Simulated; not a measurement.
# The crystal structure of CdBr₂

CdBr₂ (space group P4₂/mnm, No. 136), a = 6.590 Å and c = 4.048 Å. The picture shows the structure after relaxing cell and atoms with PBEsol.

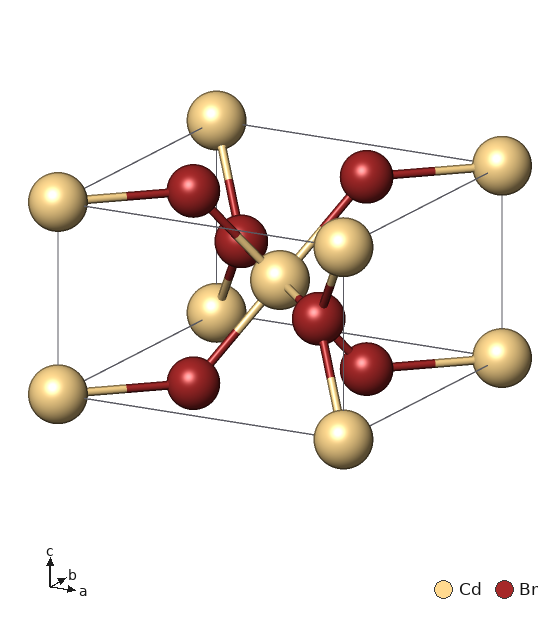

An atom on a face belongs half to this cell, one on an edge a quarter and one at a corner an eighth, since the neighbouring cells share it. That gives:

| element | place | drawn | share of each | atoms |
| --- | --- | --- | --- | --- |
| Cd | at a corner | 8 | 1/8 | 1 |
| Cd | inside | 1 | 1 | 1 |
| Br | on a face | 4 | 1/2 | 2 |
| Br | inside | 2 | 1 | 2 |

So the cell holds 2 Cd and 4 Br, which is two formula units of CdBr₂.

Its volume is 175.80 Å³ and the atoms in it weigh 544.44 u, so the density is 544.44 × 1.6605 / 175.80 = 5.14 g/cm³.

The structure was constructed for the calculation and doesn't come from an experiment.

Measured cost: 2.4 s on 4 threads of AMD EPYC 9R45 (Zen 5), shared host (cell relaxation, PBEsol, CdBr2, 6 atoms, k-mesh 4×4×8, cutoff 420 eV).
